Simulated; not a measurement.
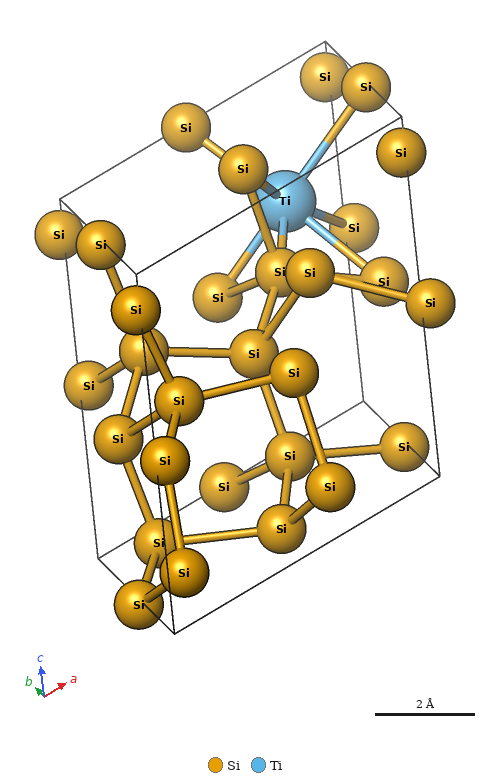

**Figure 1.** The structure as given in the input (ball-and-stick view of the cell of the calculation, seen slightly off an axis). An atom can appear more than once, as a periodic image.

# Run report: TiSi16, molecular dynamics (part 1 of 2)

The run: molecular dynamics of TiSi16 (defect cell, 17 atoms in the cell). Method and program: DFT PBEsol, scalar-relativistic, plane waves, PAW, PAW set soft_1, no spin polarisation.

It belongs to a series of runs on one base structure; here: dynamics from the last frame of the run before.

Input file:
```yaml
accuracy: low
crystal:
  lattice:
    - [0.0, 5.43, 5.43]
    - [5.43, 0.0, 5.43]
    - [5.43, 5.43, 0.0]
  atoms:
    - { symbol: Si, position: [-0.00702734, 0.0329864, -0.10347565] }
    - { symbol: Si, position: [0.07856372, 0.0835914, 0.11883606] }
    - { symbol: Si, position: [0.03740496, 0.02221804, 0.46028276] }
    - { symbol: Si, position: [0.1482801, 0.17962225, 0.54499731] }
    - { symbol: Si, position: [0.0003203, 0.47661227, -0.01818698] }
    - { symbol: Si, position: [0.13782455, 0.65708379, 0.05453939] }
    - { symbol: Si, position: [0.0145152, 0.57659972, 0.41436434] }
    - { symbol: Si, position: [0.15139428, 0.63159026, 0.58840047] }
    - { symbol: Si, position: [0.45981814, -0.05895889, 0.00965867] }
    - { symbol: Si, position: [0.62579101, 0.075101, 0.1184128] }
    - { symbol: Si, position: [0.5291569, 0.0293496, 0.4877055] }
    - { symbol: Si, position: [0.66173739, 0.18639268, 0.67494782] }
    - { symbol: Si, position: [0.5272155, 0.44706167, -0.03252539] }
    - { symbol: Si, position: [0.61874013, 0.58882487, 0.09917939] }
    - { symbol: Si, position: [0.51644783, 0.53448767, 0.44064043] }
    - { symbol: Si, position: [0.65818632, 0.61082998, 0.58916093] }
    - { symbol: Ti, position: [0.74065598, 0.76723613, 0.71770012] }
basis:
  ecutwfc: 420.0
kpoints:
  mp_grid: { grid: [2, 2, 2] }
hamiltonian:
  xc: pbesol
  pseudopotentials: { kind: paw, paw: { folder: soft_1 } }
scf:
  occupations: { method: fermi_dirac, width: 0.02 }
  lower_state_search: "off"
md:
  timestep: 3.0
  n_steps: 200
  ensemble: nvt_langevin
  temperature: 2100.0
  initial_velocities: maxwell_boltzmann
  seed: 667352
  friction: 0.02
```

Run on 1 thread of Arm Neoverse V2, 24 GiB of memory available, shared host.

Run as:
```bash
dft run input.yaml --threads 1 --pin off --max-ram 3072MiB --backend cpu --events-out ev --progress --plain --runs-dir out
```

Log:
```
Warning: md: disabling space-group detection — thermal motion breaks the input geometry's symmetry, so no spatial operation reduces the k-mesh or symmetrises the density; time reversal is kept, so that k and −k are solved as one point where they differ and the mesh holds both, and exact exchange and, on two spinor components, a DFT+U term hold to it where the run has them: on two components no moment then forms, and a state that bears one, which a typed moment (crystal.atoms[].spin; refused beside efield: under a hybrid functional) reaches, can lie lower, under hf by electronvolts; crystal.symmetry.detect: false (a key that needs symmetry detection or time reversal refuses this as the deck is read) with time_reversal: false beside it drops time reversal too
Warning: [file] the record states the generating functional pbe (its physics header spells it `PBE`), which answers neither for hamiltonian.xc's functional nor for the pbesol family's — results may be inconsistent (PPs are generated against a specific XC)
Warning: [file] the record states the generating functional pbe (its physics header spells it `PBE`), which answers neither for hamiltonian.xc's functional nor for the pbesol family's — results may be inconsistent (PPs are generated against a specific XC)
Engine: dft, aarch64-unknown-linux-gnu
Pseudopotentials: kind: paw
Pseudopotential: Si, paw, valence charge 4, recommended cutoff 420 eV (normal), [file]
Pseudopotential: Ti, paw, valence charge 12, recommended cutoff 420 eV (normal), [file]
Functional definition: PBEsol
  exchange = pbesol_x
  correlation = pbesol_c
Crystal: 17 atoms, lattice volume = 320.206 Å³
Basis set: ecut = 420 eV, 6231 PW (Γ), exchange–correlation on 108×108×108 points (8 copies of the dense FFT grid, shifted against one another)
Bands: 55, of which v1, the nominal top of the filled ones, is band 38 counted from 1 (37 counted from 0)
Symmetry: 1 space group operations
k-points: 8
Non-local potential: Si, projectors of the file, l = 0: 2, l = 1: 2, l = 2: 1
Non-local potential: Ti, projectors of the file, l = 0: 3, l = 1: 2, l = 2: 3, l = 3: 1
PAW form: soft (Blöchl's): semilocal exchange-correlation on the pseudo side does not see the compensation charge
PAW frozen core: Si, regenerated for the run's functional, and the local potential with it (the file was generated under x = pbe(κ = 0.804, μ = 0.2195149727645171), c = pbe(β = 0.06672455060314922))
PAW frozen core: Ti, regenerated for the run's functional, and the local potential with it (the file was generated under x = pbe(κ = 0.804, μ = 0.2195149727645171), c = pbe(β = 0.06672455060314922))
PAW one-centre angular grid: Si, 110 points (default); XC on 64 Gauss nodes
PAW one-centre angular grid: Ti, 590 points (default); XC on 64 Gauss nodes
Initial density: superposition of atomic densities (chi_scale 0.1, normalization cell, long waves kept (reshape's long-wave potential 0.02 eV rms))
Initial wavefunctions: pseudopotential atomic-orbital guess
Functional: x = pbesol(κ = 0.804, μ = 0.12345679012345678), c = pbesol(β = 0.046)
SCF iter   1: F=—  HF=-12419.694836 eV  |F-HF|=—  |Δ(HF+E_count)|=         —  Δρ=9.78e-2  dr2=8.52e1  ethr=3.10e-3  ⟨swp⟩=6.8  Hψ=2157  notcnv=0  defer=37
preconditioner: auto → Resta (q_TF=auto, 2.147 Å⁻¹)  ε∞=6.6  [insulator: Δε(μ)=0.086 eV  Ē_g=7.239 eV  σ=0.020 eV  W_gap=0.78  n_scr=58 (ndim 8)  ℏωp=17.1 eV  f_vac=0.000  D(μ)=3.32/eV (n_scr^D=14)  ε∞_Penn≈6.6]
SCF iter   2: F=—  HF=-12414.733582 eV  |F-HF|=—  |Δ(HF+E_count)|=    4.96e0  Δρ=4.28e-2  dr2=1.59e1  ethr=3.10e-3  ⟨swp⟩=4.0  Hψ=915  notcnv=0  defer=59
preconditioner: auto → Kerker (q_TF=auto, 2.147 Å⁻¹)  [metal: Δε(μ)=0.012 eV  Ē_g=7.222 eV  σ=0.020 eV  W_gap=0.15  n_scr=58 (ndim 8)  ℏωp=17.1 eV  f_vac=0.000  D(μ)=9.86/eV (n_scr^D=64)]
SCF iter   3: F=—  HF=-12413.215775 eV  |F-HF|=—  |Δ(HF+E_count)|=    1.52e0  Δρ=1.01e-2  dr2=6.23e-1  ethr=3.10e-3  ⟨swp⟩=3.1  Hψ=674  notcnv=0  defer=59
SCF iter   4: F=—  HF=-12413.152474 eV  |F-HF|=—  |Δ(HF+E_count)|=   6.33e-2  Δρ=3.49e-3  dr2=7.49e-2  ethr=8.20e-4  ⟨swp⟩=3.1  Hψ=603  notcnv=0  defer=67
SCF iter   5: F=—  HF=-12413.144766 eV  |F-HF|=—  |Δ(HF+E_count)|=   7.71e-3  Δρ=5.71e-4  dr2=1.94e-3  ethr=9.86e-5  ⟨swp⟩=3.6  Hψ=710  notcnv=0  defer=67
SCF iter   6: F=—  HF=-12413.144780 eV  |F-HF|=—  |Δ(HF+E_count)|=   1.46e-5  Δρ=1.77e-4  dr2=1.98e-4  ethr=2.55e-6  ⟨swp⟩=2.9  Hψ=682  notcnv=0  defer=67
SCF iter   7: F=—  HF=-12413.144783 eV  |F-HF|=—  |Δ(HF+E_count)|=   2.62e-6  Δρ=6.74e-5  dr2=2.92e-5  ethr=2.61e-7  ⟨swp⟩=2.9  Hψ=688  notcnv=0  defer=67
SCF iter   8: F=—  HF=-12413.144763 eV  |F-HF|=—  |Δ(HF+E_count)|=   1.98e-5  Δρ=2.41e-5  dr2=3.07e-6  ethr=3.84e-8  ⟨swp⟩=2.9  Hψ=651  notcnv=0  defer=67
SCF iter   9: F=—  HF=-12413.144727 eV  |F-HF|=—  |Δ(HF+E_count)|=   3.58e-5  Δρ=6.72e-6  dr2=2.25e-7  ethr=4.03e-9  ⟨swp⟩=2.4  Hψ=633  notcnv=0  defer=67
SCF iter  10: F=-12413.144727 eV  HF=-12413.144727 eV  |F-HF|=3.43e-9  |Δ(HF+E_count)|=   1.67e-8  Δρ=1.39e-6  dr2=8.82e-9  ethr=2.24e-11  ⟨swp⟩=3.2  Hψ=1663  notcnv=0
SCF 1 converged in 10 iterations: F = -12413.144727 eV  dr2 = 8.82e-9
  greatest PAW one-centre occupation: 0.998 electrons in one spin orbital (limit 2), on the Ti atom at site 16 (counted from 0), in its partial waves of l = 0
md step     0: t =     0.00 fs  T =  1976.5 K  F+E_penalty+E_count = -12413.14472720 eV  E_kin = 4.343136 eV  (10 SCF iters)
Initial density: handed on by an earlier stage of this run
Initial wavefunctions: those handed on with the density
iter 1 solved again at ethr=7.83e-5 eV; its pass at ethr=3.10e-3 eV (dr2=5.95e-2 eV) is discarded
SCF iter   1: F=—  HF=-12413.127140 eV  |F-HF|=—  |Δ(HF+E_count)|=         —  Δρ=3.79e-3  dr2=6.45e-2  ethr=7.83e-5  ⟨swp⟩=6.2  Hψ=2387  notcnv=0
preconditioner: auto → Resta (q_TF=auto, 2.147 Å⁻¹)  ε∞=6.6  [insulator: Δε(μ)=0.094 eV  Ē_g=7.250 eV  σ=0.020 eV  W_gap=0.59  n_scr=58 (ndim 8)  ℏωp=17.1 eV  f_vac=0.000  D(μ)=8.73/eV (n_scr^D=58)  ε∞_Penn≈6.6]
SCF iter   2: F=—  HF=-12413.112397 eV  |F-HF|=—  |Δ(HF+E_count)|=   1.47e-2  Δρ=1.98e-3  dr2=1.59e-2  ethr=7.83e-5  ⟨swp⟩=2.4  Hψ=489  notcnv=0
SCF iter   3: F=—  HF=-12413.108301 eV  |F-HF|=—  |Δ(HF+E_count)|=   4.10e-3  Δρ=2.00e-4  dr2=2.19e-4  ethr=2.09e-5  ⟨swp⟩=4.0  Hψ=989  notcnv=0
SCF iter   4: F=—  HF=-12413.108247 eV  |F-HF|=—  |Δ(HF+E_count)|=   5.36e-5  Δρ=6.29e-5  dr2=1.45e-5  ethr=2.88e-7  ⟨swp⟩=2.0  Hψ=705  notcnv=0
SCF iter   5: F=—  HF=-12413.108215 eV  |F-HF|=—  |Δ(HF+E_count)|=   3.27e-5  Δρ=1.45e-5  dr2=9.82e-7  ethr=1.90e-8  ⟨swp⟩=2.4  Hψ=760  notcnv=0
SCF iter   6: F=—  HF=-12413.108215 eV  |F-HF|=—  |Δ(HF+E_count)|=   8.02e-8  Δρ=3.66e-6  dr2=5.09e-8  ethr=1.29e-9  ⟨swp⟩=3.0  Hψ=786  notcnv=0
SCF iter   7: F=-12413.108215 eV  HF=-12413.108215 eV  |F-HF|=7.09e-11  |Δ(HF+E_count)|=   7.31e-9  Δρ=5.83e-7  dr2=1.43e-9  ethr=2.24e-11  ⟨swp⟩=5.0  Hψ=1360  notcnv=0
SCF 2 converged in 7 iterations: F = -12413.108215 eV  dr2 = 1.43e-9
md step     1: t =     3.00 fs  T =  1925.1 K  F+E_penalty+E_count = -12413.10821468 eV  E_kin = 4.230173 eV  (7 SCF iters)
[... from here on the SCF iterations and repeated set-up lines of each step are left out, up to the last step ...]
md step     2: t =     6.00 fs  T =  1936.6 K  F+E_penalty+E_count = -12412.75543230 eV  E_kin = 4.255458 eV  (7 SCF iters)
md step     3: t =     9.00 fs  T =  2051.4 K  F+E_penalty+E_count = -12412.19204882 eV  E_kin = 4.507711 eV  (7 SCF iters)
md step     4: t =    12.00 fs  T =  1936.7 K  F+E_penalty+E_count = -12411.57582669 eV  E_kin = 4.255653 eV  (7 SCF iters)
md step     5: t =    15.00 fs  T =  1813.0 K  F+E_penalty+E_count = -12411.07468663 eV  E_kin = 3.984027 eV  (7 SCF iters)
md step     6: t =    18.00 fs  T =  1643.4 K  F+E_penalty+E_count = -12410.75198292 eV  E_kin = 3.611290 eV  (6 SCF iters)
md step     7: t =    21.00 fs  T =  1643.0 K  F+E_penalty+E_count = -12410.66742182 eV  E_kin = 3.610402 eV  (6 SCF iters)
md step     8: t =    24.00 fs  T =  1748.5 K  F+E_penalty+E_count = -12410.72248587 eV  E_kin = 3.842182 eV  (6 SCF iters)
md step     9: t =    27.00 fs  T =  1981.9 K  F+E_penalty+E_count = -12410.85300846 eV  E_kin = 4.355076 eV  (7 SCF iters)
md step    10: t =    30.00 fs  T =  2432.2 K  F+E_penalty+E_count = -12411.01677193 eV  E_kin = 5.344462 eV  (7 SCF iters)
md step    11: t =    33.00 fs  T =  2526.2 K  F+E_penalty+E_count = -12411.02783608 eV  E_kin = 5.551157 eV  (7 SCF iters)
md step    12: t =    36.00 fs  T =  2307.7 K  F+E_penalty+E_count = -12410.88597324 eV  E_kin = 5.070975 eV  (8 SCF iters)
md step    13: t =    39.00 fs  T =  2866.2 K  F+E_penalty+E_count = -12410.72441073 eV  E_kin = 6.298255 eV  (7 SCF iters)
md step    14: t =    42.00 fs  T =  2598.5 K  F+E_penalty+E_count = -12410.68770562 eV  E_kin = 5.710102 eV  (7 SCF iters)
md step    15: t =    45.00 fs  T =  3017.1 K  F+E_penalty+E_count = -12410.85181943 eV  E_kin = 6.629868 eV  (7 SCF iters)
md step    16: t =    48.00 fs  T =  2857.7 K  F+E_penalty+E_count = -12411.01317437 eV  E_kin = 6.279520 eV  (7 SCF iters)
md step    17: t =    51.00 fs  T =  2683.8 K  F+E_penalty+E_count = -12411.01952676 eV  E_kin = 5.897464 eV  (7 SCF iters)
md step    18: t =    54.00 fs  T =  2305.9 K  F+E_penalty+E_count = -12410.83985740 eV  E_kin = 5.067041 eV  (7 SCF iters)
md step    19: t =    57.00 fs  T =  2345.2 K  F+E_penalty+E_count = -12410.66351991 eV  E_kin = 5.153297 eV  (6 SCF iters)
md step    20: t =    60.00 fs  T =  2590.7 K  F+E_penalty+E_count = -12410.69250656 eV  E_kin = 5.692894 eV  (7 SCF iters)
md step    21: t =    63.00 fs  T =  2682.1 K  F+E_penalty+E_count = -12410.81580354 eV  E_kin = 5.893712 eV  (6 SCF iters)
md step    22: t =    66.00 fs  T =  2498.9 K  F+E_penalty+E_count = -12410.91110559 eV  E_kin = 5.491045 eV  (7 SCF iters)
md step    23: t =    69.00 fs  T =  2639.5 K  F+E_penalty+E_count = -12410.91117245 eV  E_kin = 5.800053 eV  (7 SCF iters)
md step    24: t =    72.00 fs  T =  2333.7 K  F+E_penalty+E_count = -12410.71719179 eV  E_kin = 5.128035 eV  (6 SCF iters)
md step    25: t =    75.00 fs  T =  2341.9 K  F+E_penalty+E_count = -12410.35448877 eV  E_kin = 5.146166 eV  (7 SCF iters)
md step    26: t =    78.00 fs  T =  2285.7 K  F+E_penalty+E_count = -12409.85263887 eV  E_kin = 5.022589 eV  (7 SCF iters)
md step    27: t =    81.00 fs  T =  2088.0 K  F+E_penalty+E_count = -12409.25234613 eV  E_kin = 4.588261 eV  (7 SCF iters)
md step    28: t =    84.00 fs  T =  1656.4 K  F+E_penalty+E_count = -12408.81668597 eV  E_kin = 3.639804 eV  (7 SCF iters)
md step    29: t =    87.00 fs  T =  1762.8 K  F+E_penalty+E_count = -12408.87110072 eV  E_kin = 3.873713 eV  (7 SCF iters)
md step    30: t =    90.00 fs  T =  2307.3 K  F+E_penalty+E_count = -12409.28402987 eV  E_kin = 5.070006 eV  (7 SCF iters)
md step    31: t =    93.00 fs  T =  2397.9 K  F+E_penalty+E_count = -12409.85728823 eV  E_kin = 5.269219 eV  (7 SCF iters)
md step    32: t =    96.00 fs  T =  2405.2 K  F+E_penalty+E_count = -12410.35278509 eV  E_kin = 5.285305 eV  (7 SCF iters)
md step    33: t =    99.00 fs  T =  2606.5 K  F+E_penalty+E_count = -12410.68366567 eV  E_kin = 5.727620 eV  (7 SCF iters)
md step    34: t =   102.00 fs  T =  3315.3 K  F+E_penalty+E_count = -12410.88839739 eV  E_kin = 7.285145 eV  (7 SCF iters)
md step    35: t =   105.00 fs  T =  2819.2 K  F+E_penalty+E_count = -12410.86949990 eV  E_kin = 6.194955 eV  (7 SCF iters)
md step    36: t =   108.00 fs  T =  2861.5 K  F+E_penalty+E_count = -12410.67952133 eV  E_kin = 6.287813 eV  (7 SCF iters)
md step    37: t =   111.00 fs  T =  2816.2 K  F+E_penalty+E_count = -12410.39260007 eV  E_kin = 6.188346 eV  (7 SCF iters)
md step    38: t =   114.00 fs  T =  2465.7 K  F+E_penalty+E_count = -12410.02639187 eV  E_kin = 5.418120 eV  (7 SCF iters)
md step    39: t =   117.00 fs  T =  2184.7 K  F+E_penalty+E_count = -12409.63011076 eV  E_kin = 4.800768 eV  (6 SCF iters)
md step    40: t =   120.00 fs  T =  1765.1 K  F+E_penalty+E_count = -12409.27987394 eV  E_kin = 3.878760 eV  (8 SCF iters)
md step    41: t =   123.00 fs  T =  1944.6 K  F+E_penalty+E_count = -12409.01007044 eV  E_kin = 4.273198 eV  (7 SCF iters)
md step    42: t =   126.00 fs  T =  2031.3 K  F+E_penalty+E_count = -12408.83872905 eV  E_kin = 4.463541 eV  (7 SCF iters)
md step    43: t =   129.00 fs  T =  1862.4 K  F+E_penalty+E_count = -12408.80113026 eV  E_kin = 4.092387 eV  (7 SCF iters)
md step    44: t =   132.00 fs  T =  1880.4 K  F+E_penalty+E_count = -12408.95692632 eV  E_kin = 4.131967 eV  (7 SCF iters)
md step    45: t =   135.00 fs  T =  2157.7 K  F+E_penalty+E_count = -12409.29152920 eV  E_kin = 4.741461 eV  (7 SCF iters)
md step    46: t =   138.00 fs  T =  2400.9 K  F+E_penalty+E_count = -12409.65386785 eV  E_kin = 5.275894 eV  (7 SCF iters)
md step    47: t =   141.00 fs  T =  2397.3 K  F+E_penalty+E_count = -12409.93248808 eV  E_kin = 5.267949 eV  (7 SCF iters)
md step    48: t =   144.00 fs  T =  2905.6 K  F+E_penalty+E_count = -12410.22475847 eV  E_kin = 6.384820 eV  (7 SCF iters)
md step    49: t =   147.00 fs  T =  2949.9 K  F+E_penalty+E_count = -12410.50523325 eV  E_kin = 6.482259 eV  (7 SCF iters)
md step    50: t =   150.00 fs  T =  3054.0 K  F+E_penalty+E_count = -12410.65626989 eV  E_kin = 6.710939 eV  (8 SCF iters)
md step    51: t =   153.00 fs  T =  2723.8 K  F+E_penalty+E_count = -12410.71128774 eV  E_kin = 5.985432 eV  (6 SCF iters)
md step    52: t =   156.00 fs  T =  2656.2 K  F+E_penalty+E_count = -12410.69819144 eV  E_kin = 5.836687 eV  (7 SCF iters)
md step    53: t =   159.00 fs  T =  2418.4 K  F+E_penalty+E_count = -12410.49426952 eV  E_kin = 5.314270 eV  (7 SCF iters)
md step    54: t =   162.00 fs  T =  2391.4 K  F+E_penalty+E_count = -12410.16912319 eV  E_kin = 5.254844 eV  (6 SCF iters)
md step    55: t =   165.00 fs  T =  2477.8 K  F+E_penalty+E_count = -12409.86573389 eV  E_kin = 5.444768 eV  (7 SCF iters)
md step    56: t =   168.00 fs  T =  2184.9 K  F+E_penalty+E_count = -12409.53525691 eV  E_kin = 4.801240 eV  (6 SCF iters)
md step    57: t =   171.00 fs  T =  2336.5 K  F+E_penalty+E_count = -12409.23423608 eV  E_kin = 5.134174 eV  (6 SCF iters)
md step    58: t =   174.00 fs  T =  2079.8 K  F+E_penalty+E_count = -12409.17490090 eV  E_kin = 4.570257 eV  (7 SCF iters)
md step    59: t =   177.00 fs  T =  2136.2 K  F+E_penalty+E_count = -12409.52719341 eV  E_kin = 4.694030 eV  (6 SCF iters)
md step    60: t =   180.00 fs  T =  2414.1 K  F+E_penalty+E_count = -12410.24190815 eV  E_kin = 5.304894 eV  (8 SCF iters)
md step    61: t =   183.00 fs  T =  2669.0 K  F+E_penalty+E_count = -12410.90721287 eV  E_kin = 5.864813 eV  (7 SCF iters)
md step    62: t =   186.00 fs  T =  2504.7 K  F+E_penalty+E_count = -12411.13895912 eV  E_kin = 5.503947 eV  (6 SCF iters)
md step    63: t =   189.00 fs  T =  2037.4 K  F+E_penalty+E_count = -12410.98073449 eV  E_kin = 4.476956 eV  (7 SCF iters)
md step    64: t =   192.00 fs  T =  1871.4 K  F+E_penalty+E_count = -12410.70843224 eV  E_kin = 4.112165 eV  (6 SCF iters)
md step    65: t =   195.00 fs  T =  1542.0 K  F+E_penalty+E_count = -12410.46354776 eV  E_kin = 3.388512 eV  (6 SCF iters)
md step    66: t =   198.00 fs  T =  1457.0 K  F+E_penalty+E_count = -12410.30894608 eV  E_kin = 3.201747 eV  (6 SCF iters)
md step    67: t =   201.00 fs  T =  1800.6 K  F+E_penalty+E_count = -12410.30784917 eV  E_kin = 3.956582 eV  (6 SCF iters)
md step    68: t =   204.00 fs  T =  1804.8 K  F+E_penalty+E_count = -12410.38252541 eV  E_kin = 3.965922 eV  (6 SCF iters)
md step    69: t =   207.00 fs  T =  1828.9 K  F+E_penalty+E_count = -12410.38263888 eV  E_kin = 4.018853 eV  (6 SCF iters)
md step    70: t =   210.00 fs  T =  1863.4 K  F+E_penalty+E_count = -12410.32618655 eV  E_kin = 4.094712 eV  (8 SCF iters)
md step    71: t =   213.00 fs  T =  1725.2 K  F+E_penalty+E_count = -12410.22672311 eV  E_kin = 3.791014 eV  (7 SCF iters)
md step    72: t =   216.00 fs  T =  1584.3 K  F+E_penalty+E_count = -12410.09676086 eV  E_kin = 3.481436 eV  (7 SCF iters)
md step    73: t =   219.00 fs  T =  1713.2 K  F+E_penalty+E_count = -12409.97552831 eV  E_kin = 3.764596 eV  (6 SCF iters)
md step    74: t =   222.00 fs  T =  1468.5 K  F+E_penalty+E_count = -12409.90222148 eV  E_kin = 3.226830 eV  (6 SCF iters)
md step    75: t =   225.00 fs  T =  1637.6 K  F+E_penalty+E_count = -12409.85886666 eV  E_kin = 3.598548 eV  (6 SCF iters)
md step    76: t =   228.00 fs  T =  1975.8 K  F+E_penalty+E_count = -12409.83606136 eV  E_kin = 4.341574 eV  (6 SCF iters)
md step    77: t =   231.00 fs  T =  2011.2 K  F+E_penalty+E_count = -12409.85008004 eV  E_kin = 4.419466 eV  (6 SCF iters)
md step    78: t =   234.00 fs  T =  2084.3 K  F+E_penalty+E_count = -12409.88609976 eV  E_kin = 4.580021 eV  (6 SCF iters)
md step    79: t =   237.00 fs  T =  2647.8 K  F+E_penalty+E_count = -12409.89093935 eV  E_kin = 5.818326 eV  (6 SCF iters)
md step    80: t =   240.00 fs  T =  2864.4 K  F+E_penalty+E_count = -12409.79247555 eV  E_kin = 6.294313 eV  (7 SCF iters)
md step    81: t =   243.00 fs  T =  2570.0 K  F+E_penalty+E_count = -12409.68103598 eV  E_kin = 5.647332 eV  (6 SCF iters)
md step    82: t =   246.00 fs  T =  2266.0 K  F+E_penalty+E_count = -12409.66139896 eV  E_kin = 4.979287 eV  (6 SCF iters)
md step    83: t =   249.00 fs  T =  2402.2 K  F+E_penalty+E_count = -12409.73802769 eV  E_kin = 5.278676 eV  (6 SCF iters)
md step    84: t =   252.00 fs  T =  2601.0 K  F+E_penalty+E_count = -12409.89108474 eV  E_kin = 5.715561 eV  (7 SCF iters)
```

Cost: the PBEsol dynamics run behind this (17 atoms in its input) took 20 min of wall time on one thread of Arm Neoverse V2. The machine was shared with other jobs. The program was a development build.
